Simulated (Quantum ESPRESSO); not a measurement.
# Strain and the band edges of CsH (invented, zincblende type)

Aim: how do the band edges of CsH (invented, zincblende type) move and split under small strains? The cell was relaxed beforehand at this level; its volume lies 15.6 % over that of the starting entry.

Main program and level: Quantum ESPRESSO 7.5; DFT PBE, scalar-relativistic, plane waves, GBRV ultrasoft pseudopotentials.

## (1) Starting point

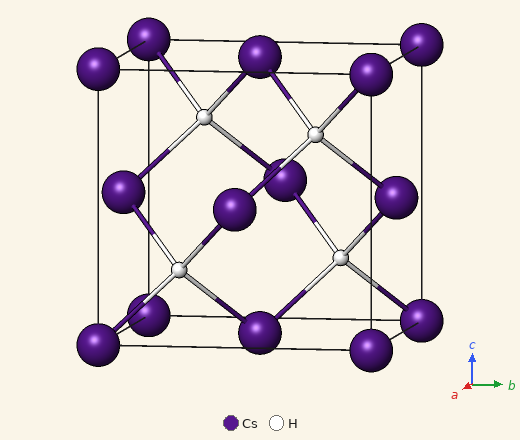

Start, viewed slightly off an axis; caesium purple, hydrogen white. This picture shows the conventional cell, with its axes. Bonds to atoms that aren't drawn are left out. Some periodic images of atoms are drawn too.

As a file:

```cif
data_structure
_symmetry_space_group_name_H-M 'P 1'
_symmetry_Int_Tables_number 1
_cell_length_a 4.9461
_cell_length_b 4.9461
_cell_length_c 4.9461
_cell_angle_alpha 60.000
_cell_angle_beta 60.000
_cell_angle_gamma 60.000
_cell_volume 85.56
loop_
_atom_site_label
_atom_site_type_symbol
_atom_site_fract_x
_atom_site_fract_y
_atom_site_fract_z
_atom_site_occupancy
Cs1 Cs 0.00000 0.00000 0.00000 1
H2 H 0.25000 0.25000 0.25000 1
```

## (2) Ground state

The self-consistent density of the unstrained cell, on which its band runs build.

Input file scf.in:

```
&control
   calculation = 'scf'
   prefix = 'x'
   outdir = './tmp'
   pseudo_dir = './pseudo'
   tprnfor = .true.
   tstress = .true.
/
&system
   ibrav = 0
   nat = 2
   ntyp = 2
   ecutwfc = 40.0
   ecutrho = 240.0
   occupations = 'fixed'
   nbnd = 7
/
&electrons
   conv_thr = 1.0d-12
   mixing_beta = 0.7
   electron_maxstep = 100
/
ATOMIC_SPECIES
 Cs    132.9055  Cs.upf
 H       1.0080  H.upf
CELL_PARAMETERS angstrom
     0.000000000    3.497397160    3.497397160
     3.497397160    0.000000000    3.497397160
     3.497397160    3.497397160    0.000000000
ATOMIC_POSITIONS crystal
 Cs     0.000000000   0.000000000   0.000000000
 H      0.250000000   0.250000000   0.250000000
K_POINTS automatic
 6 6 6 0 0 0
```

On the command line:

```sh
> OMP_NUM_THREADS=1 mpirun -n 4 pw.x -nk 4 -in scf.in > scf.out
```

What it wrote:

```text
Program PWSCF v.7.5

     This program is part of the open-source Quantum ESPRESSO suite
     for quantum simulation of materials; please cite
         "P. Giannozzi et al., J. Phys.:Condens. Matter 21 395502 (2009);
         "P. Giannozzi et al., J. Phys.:Condens. Matter 29 465901 (2017);
         "P. Giannozzi et al., J. Chem. Phys. 152 154105 (2020);
     in publications or presentations arising from this work. More details at

     Message from routine setup:
[...]
Total force =     0.000000     Total SCF correction =     0.000000

     Computing stress (Cartesian axis) and pressure

          total   stress  (Ry/bohr**3)                   (kbar)     P=       -0.00
  -0.00000002   0.00000000   0.00000000           -0.00        0.00        0.00
   0.00000000  -0.00000002   0.00000000            0.00       -0.00        0.00
   0.00000000   0.00000000  -0.00000002            0.00        0.00       -0.00

     Writing all to output data dir ./tmp/x.save/ :
     XML data file, charge density, pseudopotentials, collected wavefunctions

   JOB DONE.
[key lines of the parts left out:]
!    total energy              =     -64.24764456 Ry
convergence has been achieved in  11 iterations
```

It took 3.8 s on 4 MPI ranks of Arm Neoverse V1, shared host; peak memory 0.09 GiB.

This step gave:

```
free energy                  : -874.1337 eV
energy per atom              : -437.0669 eV
volume per atom              : 42.78 Å³
pressure                     : 0 GPa
gap on the ground-state mesh : 2.883 eV
```

At this level the gap is 2.88 eV on the k-mesh of the self-consistent run, which can miss the band edges.

## (3) Curvature at the band edges

The curvature is taken from levels at small steps around each extremum, in 13 directions and at two step lengths.

Input file bands.in:

```
&control
  verbosity = 'high'
   calculation = 'bands'
   prefix = 'x'
   outdir = './tmp'
   pseudo_dir = './pseudo'
/
&system
  nbnd = 13
   ibrav = 0
   nat = 2
   ntyp = 2
   ecutwfc = 40.0
   ecutrho = 240.0
   occupations = 'fixed'
/
&electrons
  diago_full_acc = .true.
  diago_thr_init = 1.0d-9
   conv_thr = 1.0d-12
   mixing_beta = 0.7
   electron_maxstep = 100
/
ATOMIC_SPECIES
 Cs    132.9055  Cs.upf
 H       1.0080  H.upf
CELL_PARAMETERS angstrom
     0.000000000    3.497397160    3.497397160
     3.497397160    0.000000000    3.497397160
     3.497397160    3.497397160    0.000000000
ATOMIC_POSITIONS crystal
 Cs     0.000000000   0.000000000   0.000000000
 H      0.250000000   0.250000000   0.250000000
K_POINTS crystal
 106
   0.000000000 -0.500000000 -0.500000000 1
   0.000000000 -0.477734878 -0.477734878 1
   0.022265122 -0.500000000 -0.477734878 1
   0.022265122 -0.477734878 -0.500000000 1
   0.015743819 -0.484256181 -0.468512363 1
  -0.015743819 -0.484256181 -0.500000000 1
   0.015743819 -0.468512363 -0.484256181 1
  -0.015743819 -0.500000000 -0.484256181 1
      [... 98 more points cut here ...]
```

On the command line:

```sh
> OMP_NUM_THREADS=1 mpirun -n 4 pw.x -nk 4 -in bands.in > bands.out
```

What it wrote:

```text
[banner, memory and clock lines left out]
Program PWSCF v.7.5

     Atomic positions and unit cell read from directory:
     ./tmp/x.save/

     Message from routine setup:
     using ibrav=0 with symmetry is DISCOURAGED, use correct ibrav instead

     G-vector sticks info

     bravais-lattice index     =            0
     lattice parameter (alat)  =       9.3467  a.u.
     unit-cell volume          =     577.3796 (a.u.)^3
     number of atoms/cell      =            2
     number of atomic types    =            2
     number of electrons       =        10.00
[...]
k =-0.7071 0.0315-0.0000 (  2460 PWs)   bands (ev):

   -19.6666  -6.7545  -6.5034  -6.5022   1.3909   4.3107   5.7595   8.7716
     8.9474   9.2504   9.4318   9.4378   9.9609

          k =-0.7071 0.0000 0.0315 (  2460 PWs)   bands (ev):

   -19.6666  -6.7545  -6.5034  -6.5022   1.3909   4.3107   5.7595   8.7716
     8.9474   9.2504   9.4318   9.4378   9.9609

     [... levels at further points cut ...]
          k =-0.6707 0.3172-0.0364 (  2471 PWs)   bands (ev):

   -19.6668  -6.6660  -6.5989  -6.5025   1.4215   4.9555   5.6519   6.6661
     8.8855   9.3049   9.4584   9.8409  11.1624

     XML data file, pseudopotentials, collected wavefunctions
```

Elapsed: 23 s, on 4 MPI ranks; peak memory 0.08 GiB; 92 s of CPU time.

Numbers from this step:

| Property | Result |
| --- | --- |
| gap | 2.874 eV |
| least direct gap at the extrema | 2.912 eV |

Principal masses from central differences at 0.008 and 0.03 1/Å; none where several bands meet, where no mass tensor could be fitted or where the gap at the point is too small for a parabola; 0.04 and 0.08 1/Å away from Γ, extrapolated to zero step, since the plane-wave count jumps with k. Band extrema:

| band | point | k1 | k2 | k3 | valleys in the zone | degeneracy | E - E_VBM (eV) | direct gap there (eV) | m1 (m_e) | m2 (m_e) | m3 (m_e) | DOS mass of one valley (m_e) | conductivity mass (m_e) | non-parabolicity (1/eV) |
| --- | --- | --- | --- | --- | --- | --- | --- | --- | --- | --- | --- | --- | --- | --- |
| conduction | X | 0 | -0.5 | 0.5 | 3 | 1 | 2.874 | 2.912 | 0.694 | 0.694 | 3.14 | 1.15 | 0.937 | - |
| valence | W | 0.25 | -0.5 | -0.25 | 6 | 1 | 0 | 3.54 | 2.88 | 2.88 | 8.14 | 4.07 | 3.67 | - |

The refined gap is 2.874 eV, 10 meV under the value on the ground-state mesh, which misses an extremum. Spin–orbit coupling is left out, and with these heavy atoms it can move the edges and change the masses.

## (4) Ground state of the strained cell: uniform, +1 %

Uniform scaling of the cell gives the volume potentials and the stiffness against it.

The cell differs from the one that the last finished run ended in (a 4.946 → 4.996 Å, b 4.946 → 4.996 Å, c 4.946 → 4.996 Å).

scf.in: that of step 2 with these lines changed.

```diff
@@ -18,3 +18,3 @@
 &electrons
-   conv_thr = 1.0d-12
+   conv_thr = 1.0d-10
    mixing_beta = 0.7
@@ -26,5 +26,5 @@
 CELL_PARAMETERS angstrom
-     0.000000000    3.497397160    3.497397160
-     3.497397160    0.000000000    3.497397160
-     3.497397160    3.497397160    0.000000000
+     0.000000000    3.532371132    3.532371132
+     3.532371132    0.000000000    3.532371132
+     3.532371132    3.532371132    0.000000000
 ATOMIC_POSITIONS crystal
@@ -33,2 +33,2 @@
 K_POINTS automatic
- 6 6 6 0 0 0
+ 4 4 4 0 0 0
```

On the command line:

```sh
> OMP_NUM_THREADS=1 mpirun -n 4 pw.x -nk 4 -in scf.in > scf.out
```

What it wrote:

```text
[banner, memory and clock lines left out]
Program PWSCF v.7.5

     Message from routine setup:
     using ibrav=0 with symmetry is DISCOURAGED, use correct ibrav instead

     G-vector sticks info

     bravais-lattice index     =            0
     lattice parameter (alat)  =       9.4402  a.u.
     unit-cell volume          =     594.8748 (a.u.)^3
     number of atoms/cell      =            2
     number of atomic types    =            2
     number of electrons       =        10.00
[...]
atom    2 type  2   force =     0.00000000   -0.00000000   -0.00000000

     Total force =     0.000000     Total SCF correction =     0.000000

     Computing stress (Cartesian axis) and pressure

          total   stress  (Ry/bohr**3)                   (kbar)     P=       -1.81
  -0.00001233  -0.00000000  -0.00000000           -1.81       -0.00       -0.00
  -0.00000000  -0.00001233  -0.00000000           -0.00       -1.81       -0.00
  -0.00000000  -0.00000000  -0.00001233           -0.00       -0.00       -1.81

     XML data file, charge density, pseudopotentials, collected wavefunctions
[key lines of the parts left out:]
!    total energy              =     -64.24753337 Ry
convergence has been achieved in  10 iterations
```

Wall time 3 s (4 MPI ranks); peak memory 0.24 GiB.

A gap read on the k-mesh alone can miss the band edges.

## (5) Strained cell: uniform, +1 %

The levels at the band extrema in this cell.

Input file bands.in:

```
&control
  verbosity = 'high'
   calculation = 'bands'
   prefix = 'x'
   outdir = './tmp'
   pseudo_dir = './pseudo'
/
&system
  nbnd = 11
   ibrav = 0
   nat = 2
   ntyp = 2
   ecutwfc = 40.0
   ecutrho = 240.0
   occupations = 'fixed'
/
&electrons
  diago_full_acc = .true.
  diago_thr_init = 1.0d-9
   conv_thr = 1.0d-10
   mixing_beta = 0.7
   electron_maxstep = 100
/
ATOMIC_SPECIES
 Cs    132.9055  Cs.upf
 H       1.0080  H.upf
CELL_PARAMETERS angstrom
     0.000000000    3.532371132    3.532371132
     3.532371132    0.000000000    3.532371132
     3.532371132    3.532371132    0.000000000
ATOMIC_POSITIONS crystal
 Cs     0.000000000   0.000000000   0.000000000
 H      0.250000000   0.250000000   0.250000000
K_POINTS crystal
 6
   0.000000000  0.500000000  0.500000000 1
   0.500000000  0.000000000  0.500000000 1
   0.500000000  0.500000000  0.000000000 1
  -0.250000000  0.500000000  0.250000000 1
   0.500000000 -0.250000000  0.250000000 1
  -0.250000000  0.250000000  0.500000000 1
```

On the command line:

```sh
> OMP_NUM_THREADS=1 mpirun -n 4 pw.x -nk 4 -in bands.in > bands.out
```

What it wrote:

```text
[banner, memory and clock lines left out]
Program PWSCF v.7.5

     Atomic positions and unit cell read from directory:
     ./tmp/x.save/

     Message from routine setup:
     using ibrav=0 with symmetry is DISCOURAGED, use correct ibrav instead

     G-vector sticks info

     bravais-lattice index     =            0
     lattice parameter (alat)  =       9.4402  a.u.
     unit-cell volume          =     594.8748 (a.u.)^3
     number of atoms/cell      =            2
     number of atomic types    =            2
     number of electrons       =        10.00
[...]
8.6762   8.8916   9.1591

          k = 0.0000 0.0000 0.7071 (  2498 PWs)   bands (ev):

   -19.8597  -6.9202  -6.6907  -6.6907   1.2426   4.1637   5.5644   8.6762
     8.6762   8.8916   9.1591

          k = 0.7071-0.3536 0.0000 (  2520 PWs)   bands (ev):

   -19.8597  -6.8324  -6.7840  -6.6951   1.2736   4.8134   5.5017   6.3449
     8.9273   9.1129   9.1141

     [... levels at further points cut ...]
          k = 0.7071 0.0000-0.3536 (  2520 PWs)   bands (ev):

   -19.8597  -6.8324  -6.7840  -6.6951   1.2736   4.8134   5.5017   6.3449
     8.9273   9.1129   9.1141

     XML data file, pseudopotentials, collected wavefunctions
```

Elapsed: 1.9 s, on 4 MPI ranks; peak memory 0.24 GiB; 7.2 s of CPU time.

From the highest filled level of the list; bands 1 to 5 are filled. Levels at the listed points:

| k1 | k2 | k3 | band 3 (eV) | band 4 (eV) | band 5 (eV) | band 6 (eV) | band 7 (eV) | band 8 (eV) |
| --- | --- | --- | --- | --- | --- | --- | --- | --- |
| 0 | 0.5 | 0.5 | -7.964 | -7.964 | -0.031 | 2.89 | 4.291 | 7.403 |
| 0.5 | 0 | 0.5 | -7.964 | -7.964 | -0.031 | 2.89 | 4.291 | 7.403 |
| 0.5 | 0.5 | 0 | -7.964 | -7.964 | -0.031 | 2.89 | 4.291 | 7.403 |
| -0.25 | 0.5 | 0.25 | -8.058 | -7.969 | 0 | 3.54 | 4.228 | 5.071 |
| 0.5 | -0.25 | 0.25 | -8.058 | -7.969 | 0 | 3.54 | 4.228 | 5.071 |
| -0.25 | 0.25 | 0.5 | -8.058 | -7.969 | 0 | 3.54 | 4.228 | 5.071 |

## (6) Ground state of the strained cell: uniform, -1 %

The same strain reversed: the difference of the two runs gives the linear term.

The cell differs from the one that the last finished run ended in (a 4.996 → 4.897 Å, b 4.996 → 4.897 Å, c 4.996 → 4.897 Å).

scf.in: that of step 4 with these lines changed.

```diff
@@ -26,5 +26,5 @@
 CELL_PARAMETERS angstrom
-     0.000000000    3.532371132    3.532371132
-     3.532371132    0.000000000    3.532371132
-     3.532371132    3.532371132    0.000000000
+     0.000000000    3.462423188    3.462423188
+     3.462423188    0.000000000    3.462423188
+     3.462423188    3.462423188    0.000000000
 ATOMIC_POSITIONS crystal
```

On the command line:

```sh
> OMP_NUM_THREADS=1 mpirun -n 4 pw.x -nk 4 -in scf.in > scf.out
```

What it wrote:

```text
[banner, memory and clock lines left out]
Program PWSCF v.7.5

     Message from routine setup:
     using ibrav=0 with symmetry is DISCOURAGED, use correct ibrav instead

     G-vector sticks info

     bravais-lattice index     =            0
     lattice parameter (alat)  =       9.2532  a.u.
     unit-cell volume          =     560.2309 (a.u.)^3
     number of atoms/cell      =            2
     number of atomic types    =            2
     number of electrons       =        10.00
[...]
atom    2 type  2   force =     0.00000000    0.00000000    0.00000000

     Total force =     0.000000     Total SCF correction =     0.000000

     Computing stress (Cartesian axis) and pressure

          total   stress  (Ry/bohr**3)                   (kbar)     P=        2.07
   0.00001405   0.00000000   0.00000000            2.07        0.00        0.00
   0.00000000   0.00001405   0.00000000            0.00        2.07        0.00
   0.00000000   0.00000000   0.00001405            0.00        0.00        2.07

     XML data file, charge density, pseudopotentials, collected wavefunctions
[key lines of the parts left out:]
!    total energy              =     -64.24751853 Ry
convergence has been achieved in   9 iterations
```

Elapsed: 2.6 s, on 4 MPI ranks; peak memory 0.24 GiB; 10 s of CPU time.

The run ends at a pressure of 0.21 GPa.

## (7) Strained cell: uniform, -1 %

bands.in: that of step 5 with these lines changed.

```diff
@@ -27,5 +27,5 @@
 CELL_PARAMETERS angstrom
-     0.000000000    3.532371132    3.532371132
-     3.532371132    0.000000000    3.532371132
-     3.532371132    3.532371132    0.000000000
+     0.000000000    3.462423188    3.462423188
+     3.462423188    0.000000000    3.462423188
+     3.462423188    3.462423188    0.000000000
 ATOMIC_POSITIONS crystal
```

On the command line:

```sh
> OMP_NUM_THREADS=1 mpirun -n 4 pw.x -nk 4 -in bands.in > bands.out
```

What it wrote:

```text
[banner, memory and clock lines left out]
Program PWSCF v.7.5

     Atomic positions and unit cell read from directory:
     ./tmp/x.save/

     Message from routine setup:
     using ibrav=0 with symmetry is DISCOURAGED, use correct ibrav instead

     G-vector sticks info

     bravais-lattice index     =            0
     lattice parameter (alat)  =       9.2532  a.u.
     unit-cell volume          =     560.2309 (a.u.)^3
     number of atoms/cell      =            2
     number of atomic types    =            2
     number of electrons       =        10.00
[...]
9.2203   9.4262   9.7161

          k = 0.0000 0.0000 0.7071 (  2402 PWs)   bands (ev):

   -19.4673  -6.5875  -6.3077  -6.3077   1.5445   4.4448   5.9670   9.2203
     9.2203   9.4262   9.7161

          k = 0.7071-0.3536 0.0000 (  2400 PWs)   bands (ev):

   -19.4673  -6.4823  -6.4210  -6.3136   1.5905   5.1294   5.8795   6.7786
     9.4829   9.6647   9.6711

     [... levels at further points cut ...]
          k = 0.7071 0.0000-0.3536 (  2400 PWs)   bands (ev):

   -19.4673  -6.4823  -6.4210  -6.3136   1.5905   5.1294   5.8795   6.7786
     9.4829   9.6647   9.6711

     XML data file, pseudopotentials, collected wavefunctions
```

It took 1.9 s on 4 MPI ranks; peak memory 0.24 GiB; 7 s of CPU time.

From the highest filled level of the list; bands 1 to 5 are filled. Levels at the listed points:

| k1 | k2 | k3 | band 3 (eV) | band 4 (eV) | band 5 (eV) | band 6 (eV) | band 7 (eV) | band 8 (eV) |
| --- | --- | --- | --- | --- | --- | --- | --- | --- |
| 0 | 0.5 | 0.5 | -7.898 | -7.898 | -0.046 | 2.854 | 4.377 | 7.63 |
| 0.5 | 0 | 0.5 | -7.898 | -7.898 | -0.046 | 2.854 | 4.377 | 7.63 |
| 0.5 | 0.5 | 0 | -7.898 | -7.898 | -0.046 | 2.854 | 4.377 | 7.63 |
| -0.25 | 0.5 | 0.25 | -8.011 | -7.904 | 0 | 3.539 | 4.289 | 5.188 |
| 0.5 | -0.25 | 0.25 | -8.011 | -7.904 | 0 | 3.539 | 4.289 | 5.188 |
| -0.25 | 0.25 | 0.5 | -8.011 | -7.904 | 0 | 3.539 | 4.289 | 5.188 |

## (8) Ground state of the strained cell: along z, +1 %

A stretch along z lowers the symmetry: it can split degenerate edges and shift valleys on the z axis against those on x and y.

The cell differs from the one that the last finished run ended in (a 4.897 → 4.971 Å, b 4.897 → 4.971 Å, c 4.897 → 4.946 Å, γ 60.0 → 59.7°).

scf.in: that of step 6 with these lines changed.

```diff
@@ -26,5 +26,5 @@
 CELL_PARAMETERS angstrom
-     0.000000000    3.462423188    3.462423188
-     3.462423188    0.000000000    3.462423188
-     3.462423188    3.462423188    0.000000000
+     0.000000000    3.497397160    3.532371132
+     3.497397160    0.000000000    3.532371132
+     3.497397160    3.497397160    0.000000000
 ATOMIC_POSITIONS crystal
```

On the command line:

```sh
> OMP_NUM_THREADS=1 mpirun -n 4 pw.x -nk 4 -in scf.in > scf.out
```

What it wrote:

```text
[banner, memory and clock lines left out]
Program PWSCF v.7.5

     Message from routine setup:
     using ibrav=0 with symmetry is DISCOURAGED, use correct ibrav instead

     G-vector sticks info

     bravais-lattice index     =            0
     lattice parameter (alat)  =       9.3936  a.u.
     unit-cell volume          =     583.1534 (a.u.)^3
     number of atoms/cell      =            2
     number of atomic types    =            2
     number of electrons       =        10.00
[...]
atom    2 type  2   force =    -0.00000000    0.00000000   -0.00000000

     Total force =     0.000000     Total SCF correction =     0.000000

     Computing stress (Cartesian axis) and pressure

          total   stress  (Ry/bohr**3)                   (kbar)     P=       -0.62
  -0.00000389  -0.00000000   0.00000000           -0.57       -0.00        0.00
  -0.00000000  -0.00000389  -0.00000000           -0.00       -0.57       -0.00
   0.00000000  -0.00000000  -0.00000489            0.00       -0.00       -0.72

     XML data file, charge density, pseudopotentials, collected wavefunctions
[key lines of the parts left out:]
!    total energy              =     -64.24762709 Ry
convergence has been achieved in   9 iterations
```

Elapsed: 3.5 s, on 4 MPI ranks; peak memory 0.24 GiB.

The run ends at a pressure of -0.06 GPa.

[end of part 1 of 2]

[Launcher and loader lines and one remark on files are left out of these logs.]

[Logs are printed without paths, hosts, clocks, repeated set-up lines and the standing remarks that a program may print on its own settings, such as how far it seeks lower states.]

[Hosts, paths, dates, database ids (printed as entryN), source tags and the programs' standing remarks are cut or masked in the printed files.]
